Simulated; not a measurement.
# ZrB2/SiC/HfB2: conductance for both polarities, part 6 of 7

Aim: does the conductance of ZrB2/SiC/HfB2 change when the barrier's polarity is reversed? The lower electrode is ZrB2 AlB2(0001), the upper one HfB2 AlB2(0001); the barrier is SiC wurtzite(0001) (whole bilayers). In the first transport cell, after relaxation, the nearest pair of electrode and barrier is Zr–C at 2.22 Å, along the normal, at the lower face and Hf–Si at 2.89 Å, along the normal, at the upper one. All share a net of side 3.09 Å, which strains the lower electrode by -2.8 %, the upper one by -1.9 % and the barrier by +0.0 %, against typed lattice constants near PBE's. The first steps treat the bulk electrodes alone.

PBE DFT, plane waves, PAW files (the session's first sound run).

So far, transmission at the Fermi level (a spin, zone mean): step 5 (transmission over a wide range of energy, polarity C face on the lower …) 8.6e-4; step 6 (conductance on a fine mesh, polarity C face on the lower electrode, gap between …) 0.00167. Also channels of the lower lead: step 5 0.340; step 6 0.321.

## 8. T(E) of the junction, polarity Si face on the lower electrode, gap between the electrodes 12.97 Å

This step: PBE DFT, plane waves, PAW files; ballistic transmission by layer matching between semi-infinite leads.

System of this step: ZrB2/SiC/HfB2. The cell holds 52 atoms: 8 Zr, 28 B, 4 Si, 4 C and 8 Hf. Its edges and angles: a = 3.090 Å, b = 3.090 Å, c = 76.730 Å, α = 90.0°, β = 90.0°, γ = 120.0°. Regions: left electrode, 22 atoms (8 Zr and 14 B); barrier, 8 atoms (4 Si and 4 C); right electrode, 22 atoms (8 Hf and 14 B). Vacuum lies along c.

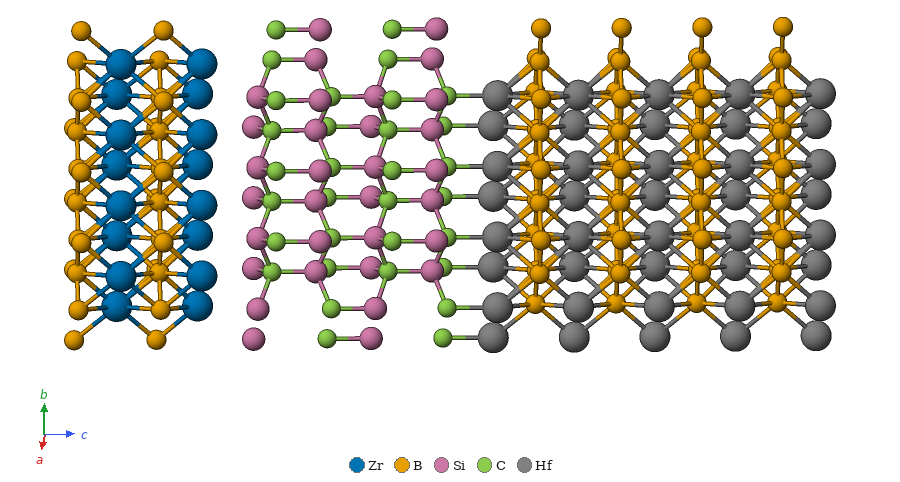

The cell of this step (zirconium blue, boron orange, silicon pink, carbon green, hafnium grey). Drawn is a stretch of 32 Å of the 63 Å that the atoms span along c, seen along the normal of the bc plane, with neighbouring cells across it. Bonds to atoms that aren't drawn are left out.

A wide window again for the changed junction, to set beside the first polarity.

The input, input.yaml:

```yaml
crystal:
  lattice:
    - [3.09, 0.0, 0.0]
    - [-1.545, 2.6760184977, 0.0]
    - [0.0, 0.0, 76.729733278]
  atoms:
    - { symbol: Zr, position: [0.0, 0.0, 0.0912293019] }
    - { symbol: B, position: [0.33333333, 0.66666667, 0.114649423] }
    - { symbol: B, position: [0.66666667, 0.33333333, 0.114649423] }
    - { symbol: Zr, position: [0.0, 0.0, 0.1380695442] }
    - { symbol: B, position: [0.33333333, 0.66666667, 0.1614896653] }
    - { symbol: B, position: [0.66666667, 0.33333333, 0.1614896653] }
    - { symbol: Zr, position: [0.0, 0.0, 0.1849097865] }
    - { symbol: B, position: [0.33333333, 0.66666667, 0.2083299076] }
    - { symbol: B, position: [0.66666667, 0.33333333, 0.2083299076] }
    - { symbol: Zr, position: [0.0, 0.0, 0.2317500288] }
    - { symbol: B, position: [0.33333333, 0.66666667, 0.2551701499] }
    - { symbol: B, position: [0.66666667, 0.33333333, 0.2551701499] }
    - { symbol: Zr, position: [0.0, 0.0, 0.2785902711] }
    - { symbol: B, position: [0.33333333, 0.66666667, 0.3020103922] }
    - { symbol: B, position: [0.66666667, 0.33333333, 0.3020103922] }
    - { symbol: Zr, position: [0.0, 0.0, 0.3254305134] }
    - { symbol: B, position: [0.33333333, 0.66666667, 0.3488506345] }
    - { symbol: B, position: [0.66666667, 0.33333333, 0.3488506345] }
    - { symbol: Zr, position: [0.0, 0.0, 0.3722707557] }
    - { symbol: B, position: [0.33333333, 0.66666667, 0.3956908768] }
    - { symbol: B, position: [0.66666667, 0.33333333, 0.3956908768] }
    - { symbol: Zr, position: [0.0, 0.0, 0.4182969029] }
    - { symbol: Si, position: [0.33333333, 0.66666667, 0.4510131387] }
    - { symbol: C, position: [0.66666667, 0.33333333, 0.4597480384] }
    - { symbol: Si, position: [0.66666667, 0.33333333, 0.4848130527] }
    - { symbol: C, position: [0.33333333, 0.66666667, 0.4928312368] }
    - { symbol: Si, position: [0.33333333, 0.66666667, 0.5178874508] }
    - { symbol: C, position: [0.66666667, 0.33333333, 0.5258450679] }
    - { symbol: Si, position: [0.66666667, 0.33333333, 0.5510460732] }
    - { symbol: C, position: [0.33333333, 0.66666667, 0.5586925854] }
    - { symbol: Hf, position: [0.33333333, 0.66666667, 0.5873757945] }
    - { symbol: B, position: [0.66666667, 0.33333333, 0.6105134614] }
    - { symbol: B, position: [0.0, 0.0, 0.6105134614] }
    - { symbol: Hf, position: [0.33333333, 0.66666667, 0.6334563258] }
    - { symbol: B, position: [0.66666667, 0.33333333, 0.6563991902] }
    - { symbol: B, position: [0.0, 0.0, 0.6563991902] }
    - { symbol: Hf, position: [0.33333333, 0.66666667, 0.6793420545] }
    - { symbol: B, position: [0.66666667, 0.33333333, 0.7022849189] }
    - { symbol: B, position: [0.0, 0.0, 0.7022849189] }
    - { symbol: Hf, position: [0.33333333, 0.66666667, 0.7252277832] }
    - { symbol: B, position: [0.66666667, 0.33333333, 0.7481706476] }
    - { symbol: B, position: [0.0, 0.0, 0.7481706476] }
    - { symbol: Hf, position: [0.33333333, 0.66666667, 0.771113512] }
    - { symbol: B, position: [0.66666667, 0.33333333, 0.7940563763] }
    - { symbol: B, position: [0.0, 0.0, 0.7940563763] }
    - { symbol: Hf, position: [0.33333333, 0.66666667, 0.8169992407] }
    - { symbol: B, position: [0.66666667, 0.33333333, 0.839942105] }
    - { symbol: B, position: [0.0, 0.0, 0.839942105] }
    - { symbol: Hf, position: [0.33333333, 0.66666667, 0.8628849694] }
    - { symbol: B, position: [0.66666667, 0.33333333, 0.8858278338] }
    - { symbol: B, position: [0.0, 0.0, 0.8858278338] }
    - { symbol: Hf, position: [0.33333333, 0.66666667, 0.9087706981] }
kpoints:
  mp_grid: { grid: [12, 12, 1] }
scf:
  occupations: { method: fermi_dirac, width: 0.1 }
  max_iter: 150
hamiltonian:
  xc: pbe
output:
  transmission:
    kmesh: [12, 12]
    e_range: [-2, 3]
    de: 0.1
    leads: [[9, 12], [40, 43]]
  dos: { projected: true, e_range: [-6, 5], de: 0.05 }
  write_potential: true
  write_density: true
  volumetric_format: npy
```

The run is started by

```
> dft run input.yaml --threads 4 --pin off --max-ram 10240MiB --backend cpu --events-out ev --progress --plain --runs-dir out
```

Numbers of over 12 decimals in the logs are rounded to 6 here.

The program printed:

```text
[...]
Crystal: 52 atoms, lattice volume = 634.470 Å³
Basis set: ecut = 420 eV, 12341 PW (Γ)
Bands: 262, of which v1, the nominal top of the filled ones, is band 210 counted from 1 (209 counted from 0)
Symmetry: 6 space group operations
[...]
k-points: 19 of 144 (time reversal used)
[...]
SCF iter   1: F=—  HF=-167195.107169 eV  |F-HF|=—  |Δ(HF+E_count)|=         —  Δρ=7.93e-3  dr2=1.15e2  ethr=1.77e-3  ⟨swp⟩=7.2  Hψ=22940  notcnv=0  defer=273
[...]
SCF iter  13: F=-167194.442613 eV  HF=-167194.442613 eV  |F-HF|=5.67e-8  |Δ(HF+E_count)|=   3.96e-9  Δρ=9.70e-7  dr2=6.25e-8  ethr=2.38e-11  ⟨swp⟩=21.2  Hψ=20962  notcnv=0
SCF 1 converged in 13 iterations: F = -167194.442613 eV  dr2 = 6.25e-8
[...]
transmission: 135 of 1330 steps passed
transmission: 266 of 1330 steps passed
[...]
transmission: 1330 of 1330 steps passed
[...]
SCF converged after 13 iterations
Free energy (F): -167194.442613 eV
[...]
Internal energy: -167194.167313 eV  (E = F + TS)
E sigma→0 (E₀):  -167194.304963 eV
Entropy (-TS):   -0.275300 eV (-5.294 meV/atom)
Fermi energy:    13.952827 eV
[...]
--- Band table (eV; the first three rows and the last of 19) ---
  k-point 0: bands = [... 206 lower, 14.6659, 14.6694, 14.6694, 14.8421, 14.8421, 14.8802, 14.8802, 14.8860, ... 48 higher]
  k-point 1: bands = [... 206 lower, 14.3098, 14.3824, 14.4353, 14.4628, 14.5779, 14.8257, 14.8550, 14.8843, ... 48 higher]
  k-point 2: bands = [... 206 lower, 13.3587, 13.4367, 13.5802, 13.6906, 13.8108, 14.4674, 14.6994, 14.7920, ... 48 higher]
  k-point 18: bands = [... 206 lower, 12.3215, 13.9757, 14.0372, 14.0372, 14.1337, 14.1337, 14.1843, 14.3801, ... 48 higher]
--- Transmission ---
  basis      : 73 plane waves across, 70 finite elements along
  points     : 19, standing for a mesh of 12 x 12
[...]
crystal 0  : B2Zr1, at the sites [9, 12], period 3.5940 Å, over 25.16 Å; its Hamiltonian steps by up to 24.7 meV
[...]
channels       : 3.402778e-1 a spin
[...]
slowest decay  : 0.1232 /Å at (0.1667, 0.0833)
  crystal 1  : B2Hf1, at the sites [40, 43], period 3.5208 Å, over 24.65 Å; its Hamiltonian steps by up to 43.0 meV: too much for a lead, lay more layers or, if its atoms are ordered, name the step of that order
[...]
channels       : 3.402778e-1 a spin
[...]
slowest decay  : 0.1044 /Å at (0.2500, 0.1667)
  junction   : crystal 0 to crystal 1, 19.38 to 57.22 Å
    transmission   : 5.330913e-4 a spin
[...]
```

Wall time 6.4 min (4 threads of Arm Neoverse V1, shared host); peak memory 5.6 GiB.

Numbers from this step:

```
free energy                                         : -167194.4426 eV
Fermi energy                                        : 13.95 eV
transmission at the Fermi level (a spin, zone mean) : 5.33e-4
channels of the lower lead                          : 0.3403
channels of the upper lead                          : 0.3403
potential step in the lower lead                    : 24.7 meV
potential step in the upper lead                    : 43 meV
```

One spin. The transmission, zone mean by energy, zero at the Fermi level:

| energy (eV) | transmission, zone mean |
| --- | --- |
| -2.00 | 0.0416 |
| -1.80 | 0.123 |
| -1.70 | 0.0721 |
| -1.40 | 0.0693 |
| -1.20 | 0.0526 |
| -1.10 | 0.0268 |
| -0.80 | 0.0115 |
| -0.50 | 0.00413 |
| -0.20 | 7.9e-4 |
| 0.00 | 5.3e-4 |
| 0.10 | 4.7e-4 |
| 0.40 | 0.00106 |
| 0.60 | 0.00163 |
| 0.90 | 0.00796 |
| 1.20 | 0.00285 |
| 1.50 | 0.00269 |
| 1.80 | 0.00294 |
| 2.10 | 0.00403 |
| 2.40 | 0.0250 |
| 2.70 | 0.0430 |
| 3.00 | 0.0876 |

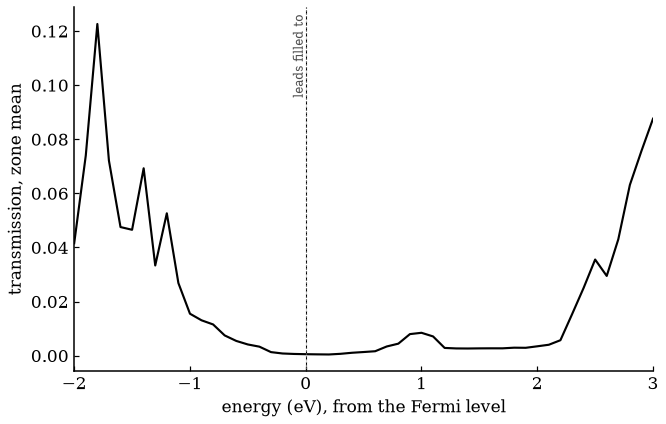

Transmission, zone mean, plotted against energy.

One spin. Table of open channels, zone mean by energy, zero at the Fermi level:

| energy (eV) | lower lead | upper lead |
| --- | --- | --- |
| -2.00 | 0.917 | 0.979 |
| -1.70 | 0.896 | 0.812 |
| -1.40 | 0.521 | 0.521 |
| -1.10 | 0.604 | 0.646 |
| -0.80 | 0.604 | 0.424 |
| -0.50 | 0.215 | 0.215 |
| -0.20 | 0.340 | 0.340 |
| 0.00 | 0.340 | 0.340 |
| 0.10 | 0.340 | 0.340 |
| 0.40 | 0.465 | 0.507 |
| 0.60 | 0.632 | 0.590 |
| 0.90 | 0.785 | 0.771 |
| 1.20 | 1.28 | 1.08 |
| 1.50 | 1.36 | 1.37 |
| 1.80 | 1.72 | 1.72 |
| 2.10 | 1.64 | 1.72 |
| 2.40 | 1.62 | 1.62 |
| 2.70 | 1.85 | 1.78 |
| 3.00 | 1.68 | 1.97 |

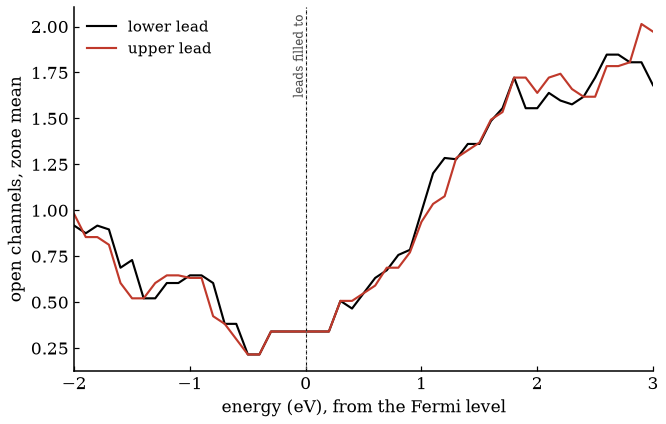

Open channels, zone mean against energy.

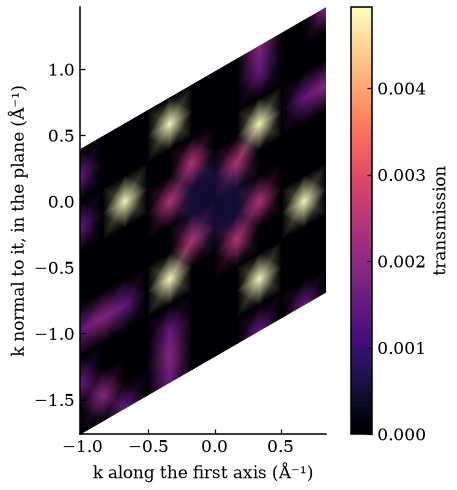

Transmission over k1 and k2. At 0.0000 eV from the Fermi level.

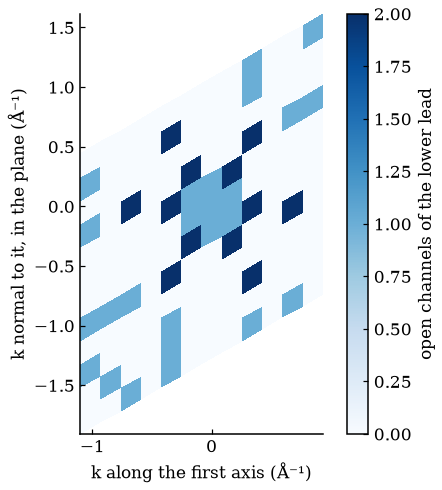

Open channels of the lower lead over k1 and k2. At 0.0000 eV from the Fermi level.

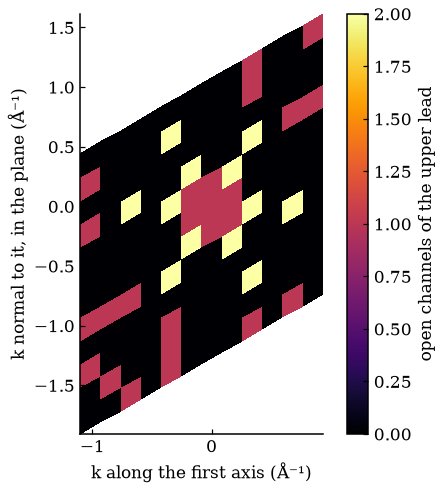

Open channels of the upper lead over k1 and k2. At 0.0000 eV from the Fermi level.

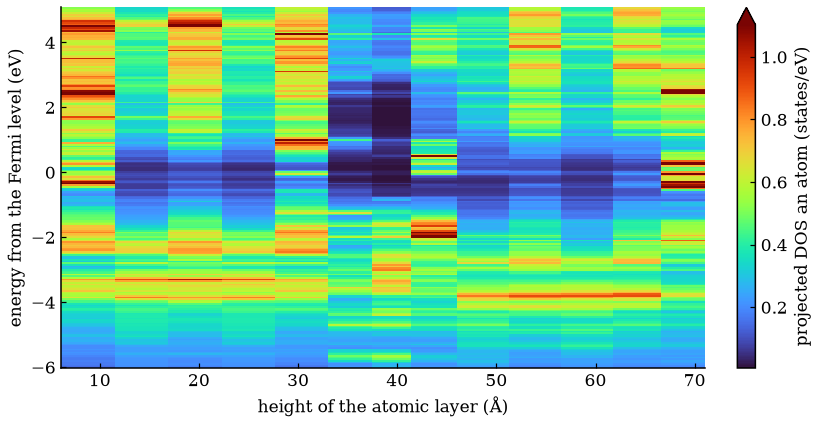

Projected DOS an atom over height of the atomic layer and energy from the Fermi level. Layers: Zr B2 Zr B2 Zr B2 Zr B2 Zr B2 Zr B2 Zr B2 Zr Si C Si C Si C Si C Hf B2 Hf B2 Hf B2 Hf B2 Hf B2 Hf B2 Hf B2 Hf; projections on atoms miss part of the total, and the computed bands can run out at the top of the range; a column is the mean of 3 neighbouring layers, the last of those left over.

At the Fermi level the transmission is 5.3e-4, as a zone mean for one spin on this coarse mesh. At the Fermi level the layers of this cell's barrier hold from 0.013 to 0.080 states an eV and atom. In the worse lead the potential repeats within 43 meV, which the program flags as too much for a lead, so G carries that doubt.

## 9. Conductance on a fine mesh, polarity Si face on the lower electrode, gap between the electrodes 12.97 Å

The conductance of the changed junction, on the mesh and energies of the first conductance run.

Changes to input.yaml since step 8:

```diff
@@ -67,9 +67,5 @@
   transmission:
-    kmesh: [12, 12]
-    e_range: [-2, 3]
-    de: 0.1
+    kmesh: [30, 30]
+    e_range: [-0.26, 0.27]
+    de: 0.0375
     leads: [[9, 12], [40, 43]]
-  dos: { projected: true, e_range: [-6, 5], de: 0.05 }
-  write_potential: true
-  write_density: true
-  volumetric_format: npy
```

The program printed:

```text
[...]
Crystal: 52 atoms, lattice volume = 634.470 Å³
Basis set: ecut = 420 eV, 12341 PW (Γ)
Bands: 262, of which v1, the nominal top of the filled ones, is band 210 counted from 1 (209 counted from 0)
Symmetry: 6 space group operations
[...]
k-points: 19 of 144 (time reversal used)
[...]
SCF iter   1: F=—  HF=-167195.107169 eV  |F-HF|=—  |Δ(HF+E_count)|=         —  Δρ=7.93e-3  dr2=1.15e2  ethr=1.77e-3  ⟨swp⟩=7.2  Hψ=22940  notcnv=0  defer=273
[...]
SCF iter  13: F=-167194.442613 eV  HF=-167194.442613 eV  |F-HF|=5.67e-8  |Δ(HF+E_count)|=   3.96e-9  Δρ=9.70e-7  dr2=6.25e-8  ethr=2.38e-11  ⟨swp⟩=21.2  Hψ=20962  notcnv=0
SCF 1 converged in 13 iterations: F = -167194.442613 eV  dr2 = 6.25e-8
[...]
transmission: 578 of 5733 steps passed
transmission: 1147 of 5733 steps passed
[...]
transmission: 5733 of 5733 steps passed
SCF converged after 13 iterations
Free energy (F): -167194.442613 eV
[...]
Internal energy: -167194.167313 eV  (E = F + TS)
E sigma→0 (E₀):  -167194.304963 eV
Entropy (-TS):   -0.275300 eV (-5.294 meV/atom)
Fermi energy:    13.952827 eV
[...]
--- Band table (eV; the first three rows and the last of 19) ---
  k-point 0: bands = [... 206 lower, 14.6659, 14.6694, 14.6694, 14.8421, 14.8421, 14.8802, 14.8802, 14.8860, ... 48 higher]
  k-point 1: bands = [... 206 lower, 14.3098, 14.3824, 14.4353, 14.4628, 14.5779, 14.8257, 14.8550, 14.8843, ... 48 higher]
  k-point 2: bands = [... 206 lower, 13.3587, 13.4367, 13.5802, 13.6906, 13.8108, 14.4674, 14.6994, 14.7920, ... 48 higher]
  k-point 18: bands = [... 206 lower, 12.3215, 13.9757, 14.0372, 14.0372, 14.1337, 14.1337, 14.1843, 14.3801, ... 48 higher]
--- Transmission ---
  basis      : 73 plane waves across, 63 finite elements along
  points     : 91, standing for a mesh of 30 x 30
[...]
filled         : 51.2 meV under the level at which it is neutral
    channels       : 3.211111e-1 a spin
[...]
slowest decay  : 0.0243 /Å at (0.1000, 0.0667)
[...]
filled         : 67.8 meV under the level at which it is neutral
    channels       : 3.677778e-1 a spin
[...]
slowest decay  : 0.0416 /Å at (0.1333, 0.1000)
  junction   : crystal 0 to crystal 1, 19.38 to 57.22 Å
    transmission   : 6.775335e-4 a spin
[...]
resistance     : 1.5963e0 Ω µm² beyond half of each lead's own
```

The job ended after 6 min (4 threads; peak memory 4.7 GiB).

Numbers from this step:

| Item | Value |
| --- | --- |
| transmission at the Fermi level (a spin, zone mean) | 6.78e-4 |
| channels of the lower lead | 0.3211 |
| channels of the upper lead | 0.3678 |
| ballistic conductance of the upper lead | 3.24e14 S/m² |
| junction conductance | 6.25e11 S/m² |
| error estimates by source, in the log's order | 0.4, 0, 41.5, 31.7, 7.4 % |
| resistance-area product beyond the leads | 1.596 Ω um² |

One spin. Table of transmission, zone mean by energy, zero at the Fermi level:

| energy (eV) | transmission, zone mean |
| --- | --- |
| -0.260 | 6.9e-4 |
| -0.223 | 5.6e-4 |
| -0.185 | 5.0e-4 |
| -0.147 | 4.5e-4 |
| -0.110 | 4.3e-4 |
| -0.072 | 5.9e-4 |
| -0.035 | 7.0e-4 |
| 0.003 | 6.8e-4 |
| 0.040 | 6.5e-4 |
| 0.077 | 7.1e-4 |
| 0.115 | 7.7e-4 |
| 0.152 | 8.7e-4 |
| 0.190 | 0.00101 |
| 0.228 | 0.00108 |
| 0.265 | 0.00113 |

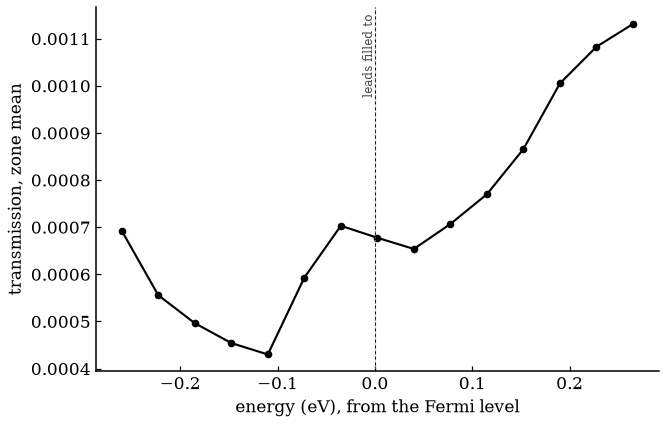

Transmission, zone mean against energy.

One spin. Table of open channels, zone mean by energy, zero at the Fermi level:

| energy (eV) | lower lead | upper lead |
| --- | --- | --- |
| -0.260 | 0.201 | 0.188 |
| -0.223 | 0.201 | 0.194 |
| -0.185 | 0.228 | 0.214 |
| -0.147 | 0.228 | 0.228 |
| -0.110 | 0.214 | 0.268 |
| -0.072 | 0.301 | 0.314 |
| -0.035 | 0.341 | 0.328 |
| 0.003 | 0.321 | 0.368 |
| 0.040 | 0.321 | 0.348 |
| 0.077 | 0.321 | 0.361 |
| 0.115 | 0.348 | 0.361 |
| 0.152 | 0.348 | 0.408 |
| 0.190 | 0.381 | 0.408 |
| 0.228 | 0.434 | 0.408 |
| 0.265 | 0.448 | 0.468 |

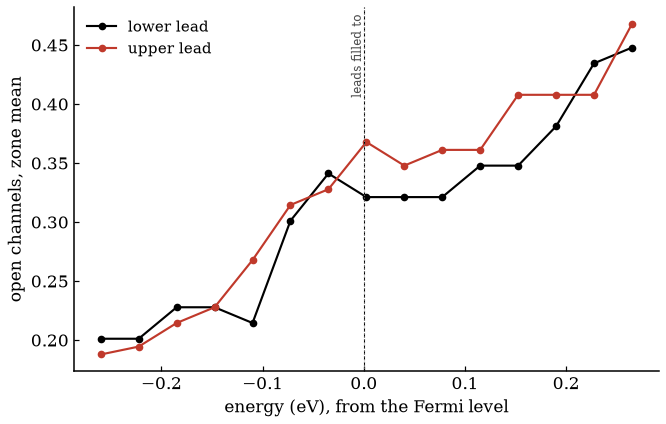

Open channels, zone mean, plotted against energy.

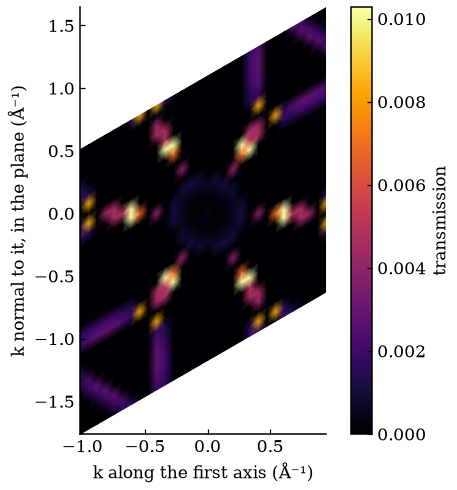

Transmission over k1 and k2. At 0.0025 eV from the Fermi level.

G = 6.3e11 S/m² (1/G = 1.60 Ω µm²), 0.37 times the step before of this kind. The largest error estimate is 42 %, from the mesh across the current. In the worse lead the potential repeats within 43 meV, which the program flags as too much for a lead, so G carries that doubt.

## 10. Electroresistance

This step: Tunnel electroresistance (G_up - G_down) / G_down from the conductances of both polarities, PBE DFT, plane waves, PAW files.

No new run: the two polarities are divided.

This step gave:

```yaml
conductance_first_polarity_s_m2: 1.69e12
conductance_second_polarity_s_m2: 6.25e11
electroresistance: 170 %
```

The two conductances carry error estimates of up to 109 % and 42 %, which the ratio inherits.

[end of part 6 of 7]

[Logs are printed without paths, hosts, clocks, repeated set-up lines and the standing remarks that a program may print on its own settings, such as how far it seeks lower states.]

[Hosts, paths, dates, database ids (printed as entryN), source tags and the programs' standing remarks are cut or masked in the printed files.]
